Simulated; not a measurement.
Run report: BaZrO3, single-point calculation

- system: BaZrO3 (Pm-3m, 5 atoms in the cell)
- method: DFT PBE, scalar-relativistic, plane waves, PAW, no spin polarisation

It belongs to a series of runs on one base structure; here: bands on a fine mesh, Fermi surface.

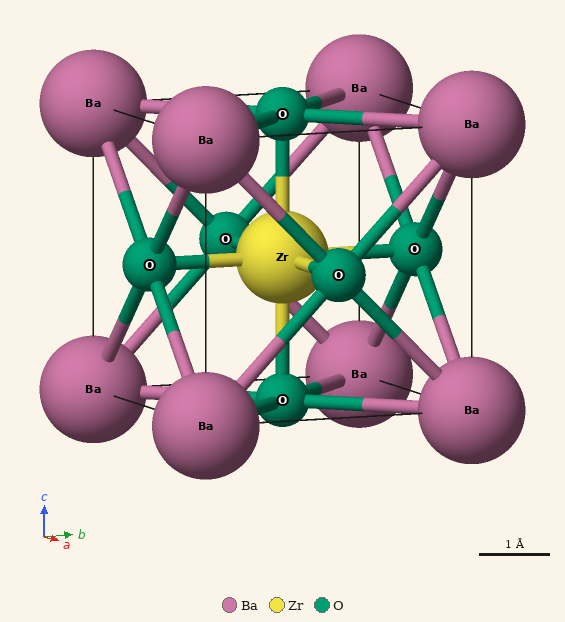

The structure as given in the input (ball-and-stick view of the cell of the calculation, seen slightly off an axis). An atom can appear more than once, as a periodic image.

Input file
```yaml
crystal:
  lattice:
    - [4.1815040793, 0.0, 0.0]
    - [0.0, 4.1815040793, 0.0]
    - [0.0, 0.0, 4.1815040793]
  atoms:
    - { symbol: Ba, position: [0.0, 0.0, 0.0] }
    - { symbol: Zr, position: [0.5, 0.5, 0.5] }
    - { symbol: O, position: [0.0, 0.5, 0.5] }
    - { symbol: O, position: [0.5, 0.5, 0.0] }
    - { symbol: O, position: [0.5, 0.0, 0.5] }
basis:
  ecutwfc: 420
  ecutrho_ratio: 4
kpoints:
  mp_grid: { grid: [8, 8, 8] }
hamiltonian:
  xc: pbe
scf:
  occupations: { method: gaussian, width: 0.05 }
output:
  forces: true
  stress: true
  eigenvalues: true
  eigenstates:
    nscf_kmesh: { grid: [12, 12, 12] }
    de_dk: true
    e_range: [-2.5, 5.756908630665]
  write_density: true
  write_potential: true
  elf: true
  volumetric_format: npy
```

Run on 8 threads of Arm Neoverse V1, 24 GiB of memory available, shared host.

Launched with:
```bash
dft run input.yaml --threads 8 --pin off --max-ram 15360MiB --backend cpu --events-out ev --progress --plain --runs-dir out
```

What the program printed
```
Engine: dft, aarch64-unknown-linux-gnu
Pseudopotentials: kind: paw
Pseudopotential: Ba, paw, valence charge 10, recommended cutoff 420 eV (normal), Ba.paw
Pseudopotential: Zr, paw, valence charge 12, recommended cutoff 420 eV (normal), Zr.paw
Pseudopotential: O, paw, valence charge 6, recommended cutoff 420 eV (normal), O.paw
Functional definition: PBE
  parameter kappa = 0.804
  parameter beta = 0.06672455060314922
  exchange = pbe_x(kappa = kappa, mu = beta*pi^2/3)
  correlation = pbe_c(beta = beta)
Crystal: 5 atoms, lattice volume = 73.113 Å³
Basis set: ecut = 420 eV, 1365 PW (Γ), exchange–correlation on 60×60×60 points (8 copies of the dense FFT grid, shifted against one another)
Bands: 25, of which v1, the nominal top of the filled ones, is band 20 counted from 1 (19 counted from 0)
Symmetry: 48 space group operations
Space group: Pm-3m (ITA 221), of the structure as read, at distance tolerance 4.2e-5 Å
k-points: 35 of 512
Non-local potential: Ba, projectors of the file, l = 0: 3, l = 1: 2, l = 2: 2, l = 3: 2
Non-local potential: Zr, projectors of the file, l = 0: 3, l = 1: 2, l = 2: 2, l = 3: 2
Non-local potential: O, projectors of the file, l = 0: 2, l = 1: 2, l = 2: 1
PAW form: soft (Blöchl's): semilocal exchange-correlation on the pseudo side does not see the compensation charge
PAW one-centre angular grid: Ba, 194 points (default); XC on 64 Gauss nodes
PAW one-centre angular grid: Zr, 590 points (default); XC on 64 Gauss nodes
PAW one-centre angular grid: O, 110 points (default); XC on 64 Gauss nodes
Initial density: superposition of atomic densities (neutral atoms: chi_scale 0, normalization atom), corrected by the library's trained network
Initial wavefunctions: pseudopotential atomic-orbital guess
Functional: x = pbe(κ = 0.804, μ = 0.2195149727645171), c = pbe(β = 0.06672455060314922)
SCF iter   1: F=—  HF=-11844.655988 eV  |F-HF|=—  |Δ(HF+E_count)|=         —  Δρ=8.54e-4  dr2=2.51e-4  ethr=1.77e-3  ⟨swp⟩=7.1  Hψ=4644  notcnv=0
preconditioner: auto → Resta (q_TF=auto, 2.467 Å⁻¹)  ε∞=3.7  [insulator: Δε(μ)=3.243 eV  Ē_g=16.173 eV  σ=0.050 eV  W_gap=1.00  n_scr=18 (ndim 8)  ℏωp=26.8 eV  f_vac=0.000  D(μ)=0.00/eV (n_scr^D=0)  ε∞_Penn≈3.7]
SCF iter   2: F=—  HF=-11844.655942 eV  |F-HF|=—  |Δ(HF+E_count)|=   4.67e-5  Δρ=4.53e-4  dr2=6.93e-5  ethr=6.27e-7  ⟨swp⟩=2.5  Hψ=1894  notcnv=0
SCF iter   3: F=—  HF=-11844.655996 eV  |F-HF|=—  |Δ(HF+E_count)|=   5.48e-5  Δρ=3.51e-4  dr2=6.79e-5  ethr=1.73e-7  ⟨swp⟩=2.0  Hψ=1390  notcnv=0  defer=5
SCF iter   4: F=—  HF=-11844.655982 eV  |F-HF|=—  |Δ(HF+E_count)|=   1.45e-5  Δρ=9.77e-5  dr2=2.45e-6  ethr=1.70e-7  ⟨swp⟩=2.0  Hψ=1191  notcnv=0  defer=1
SCF iter   5: F=—  HF=-11844.655990 eV  |F-HF|=—  |Δ(HF+E_count)|=   7.76e-6  Δρ=7.83e-6  dr2=2.45e-8  ethr=6.13e-9  ⟨swp⟩=2.0  Hψ=1437  notcnv=0  defer=1
SCF iter   6: F=—  HF=-11844.655990 eV  |F-HF|=—  |Δ(HF+E_count)|=   4.91e-8  Δρ=1.58e-6  dr2=1.34e-9  ethr=6.13e-11  ⟨swp⟩=2.0  Hψ=1437  notcnv=0  defer=1
SCF iter   7: F=—  HF=-11844.655990 eV  |F-HF|=—  |Δ(HF+E_count)|=   2.26e-9  Δρ=2.85e-7  dr2=5.51e-11  ethr=3.36e-12  ⟨swp⟩=2.0  Hψ=1345  notcnv=0  defer=1
SCF iter   8: F=—  HF=-11844.655990 eV  |F-HF|=—  |Δ(HF+E_count)|=  1.02e-10  Δρ=1.43e-7  dr2=1.75e-11  ethr=1.00e-12  ⟨swp⟩=10.1  Hψ=5045  notcnv=0
SCF iter   9: F=-11844.655990 eV  HF=-11844.655990 eV  |F-HF|=1.82e-12  |Δ(HF+E_count)|=  5.46e-12  Δρ=5.99e-8  dr2=3.25e-12  ethr=1.00e-12  ⟨swp⟩=5.0  Hψ=3571  notcnv=0
SCF 1 converged in 9 iterations: F = -11844.655990 eV  dr2 = 3.25e-12
  greatest PAW one-centre occupation: 0.995 electrons in one spin orbital (limit 2), on the Zr atom at site 1 (counted from 0), in its partial waves of l = 0
```

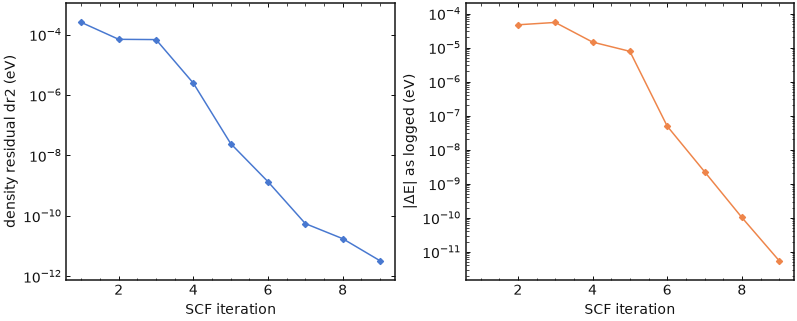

Convergence of the self-consistent field: density residual dr2 and size of the energy change against the SCF iteration. The residual falls at every step.

```
NSCF: frozen V_eff on 84 k-points
SCF converged after 9 iterations
Free energy (F): -11844.655990 eV
Harris-Foulkes:  -11844.655990 eV  (|F-HF|=1.82e-12)
Internal energy: -11844.655990 eV  (E = F + TS)
E sigma→0 (E₀):  -11844.655990 eV
Fermi energy:    11.551277 eV
--- Per-component energies (eV) ---
  E_band       = -86.903256
  E_kinetic    = 1034.946700
  E_local      = -1932.291496  (includes V_loc(G=0)·N_el)
  E_nonlocal   = 276.022186
  E_hartree    = 685.863295
  E_xc         = -556.575565
  E_vxc        = -616.154550  (∫ρ·V_xc dr)
  E_paw        = -8652.515097  (= ΣΔE_a)
  E_vpaw       = -221.160146  (= ΣTr[D̂ρ^β])
  E_aug_tail   = 0.007400  (compensation charges beyond the density's cutoff)
  E_ewald      = -2700.113413
  E_smearing   = -0.000000  (= −TS)
  E_closure    = -0.000000  (closes the sum)
  Σ components = -11844.655990   (vs F -11844.655990, Δ=0.00e0)
--- Forces (eV/Å), atoms counted from 1 ---
  atom   1  Ba    -0.00000000     0.00000000     0.00000000
  atom   2  Zr     0.00000000    -0.00000000     0.00000000
  atom   3  O      0.00000000     0.00000000     0.00000000
  atom   4  O      0.00000000     0.00000000     0.00000000
  atom   5  O     -0.00000000    -0.00000000    -0.00000000
  max |Σ_I F_I| component: 7.86e-29 eV/Å
--- Stress (GPa, compression-positive) ---
        5.243489       0.000000       0.000000
       -0.000000       5.243489       0.000000
        0.000000       0.000000       5.243489
  P = ⅓ Tr σ = 5.2435 GPa (52.435 kbar)
--- Band table (eV; the first three rows and the last of 35) ---
  k-point 0: bands = ["-37.0099", "-15.2261", "-15.1857", "-15.1857", "-15.1857", "-6.4251", "-6.1556", "-6.1556", "-0.3743", "-0.3743", "-0.3743", "8.5080", "8.5080", "8.5080", "8.9149", "8.9149", "8.9149", "9.7360", "9.7360", "9.7360", "13.1797", "13.1797", "13.1797", "14.6838", "14.6838"]
  k-point 1: bands = ["-37.0095", "-15.3144", "-15.1846", "-15.1846", "-15.1268", "-6.4211", "-6.1523", "-6.0533", "-0.3639", "-0.3639", "-0.3440", "8.2608", "8.4547", "8.4547", "8.7702", "8.7702", "8.8046", "9.3173", "9.6815", "9.6815", "13.2273", "13.5361", "13.5361", "14.9281", "14.9349"]
  k-point 2: bands = ["-37.0083", "-15.4355", "-15.1820", "-15.1820", "-15.0738", "-6.4852", "-6.1444", "-5.7179", "-0.3385", "-0.3385", "-0.2716", "7.5015", "8.3074", "8.3074", "8.4807", "8.4807", "8.5645", "8.6737", "9.5898", "9.5898", "13.3507", "14.3765", "14.3765", "15.5283", "15.5839"]
  k-point 34: bands = ["-37.0003", "-15.4258", "-15.4258", "-15.4258", "-15.0903", "-5.1908", "-5.1908", "-5.1908", "-0.8806", "-0.8806", "-0.8806", "6.1967", "6.1967", "6.4561", "7.4281", "7.4281", "7.4281", "9.9228", "9.9228", "9.9228", "16.0222", "16.0222", "16.0222", "16.9833", "16.9833"]
--- Fermi surface from the table of eigenstates not read: on its mesh, or on one of the eight of every second point, the electrons fill whole bands (an insulator's do; a metal wants a denser output.eigenstates.nscf_kmesh) ---
```

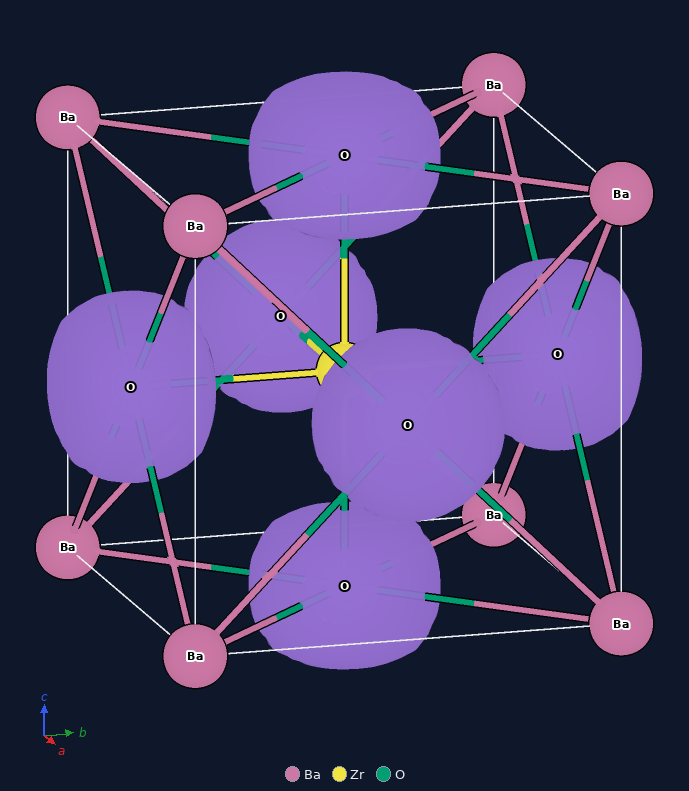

Isosurface of the ELF at 0.7 (purple), seen slightly off an axis. Core shells and regions of very low density are left out. Sticks mark near contacts. The outline is the cell set on symmetry axes. Values along the shortest contacts: Zr–O (2.09 Å): the ELF peaks at about 0.85 in the valence shell of O, 0.6 Å from its nucleus, and drops to about 0.20 between the two atoms. Ba–O (2.96 Å): the ELF is about 0.10 at the midpoint, as expected for ionic bonding with no shared pair. The fields are those of the smooth PAW valence density.

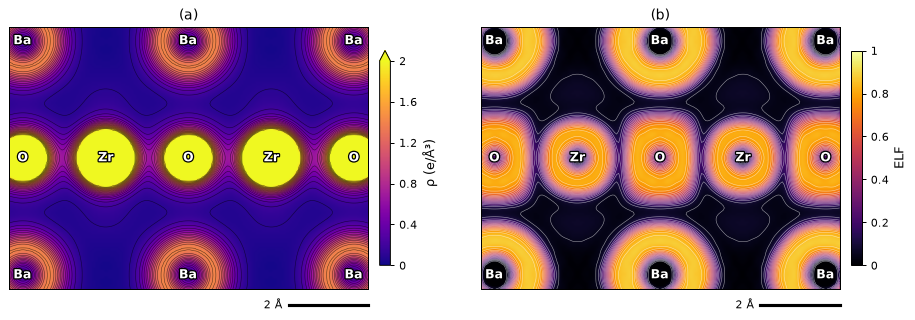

(a) valence electron density; (b) electron localisation function on the (011̄) plane of the conventional cell. Atoms in the plane: Ba, Zr and O. Zr–O (2.09 Å): ρ at the midpoint is about 0.68 e/Å³; the ELF peaks at about 0.85 in the valence shell of O, 0.6 Å from its nucleus, and drops to about 0.20 between the two atoms. Ba–O (2.96 Å): ρ is about 0.15 e/Å³ halfway; the ELF is about 0.10 at the midpoint, which marks ionic bonding with no shared pair. Away from the nuclei the density in this plane falls to 0.03 e/Å³ at its lowest. The strong features right at Ba and Zr lie inside the PAW spheres (semicore, d or f shells) and say nothing about bonding.

Key numbers

- outcome: converged
- space group (tolerance 0.01 Å): Pm-3m (221)
- electrons treated: 40
- free energy: −11844.6560 eV
- Fermi energy: 11.551 eV
- gap on the k-point mesh: 3.26 eV
- pressure: 5.24 GPa
- largest force (length of the vector): under 0.001 eV/Å
- wall time: 2.6 s (CPU time 14 s)
- peak memory: 0.49 GiB

Notes

The cell is under a pressure of 5.2 GPa at this level, so it is not at its equilibrium volume.
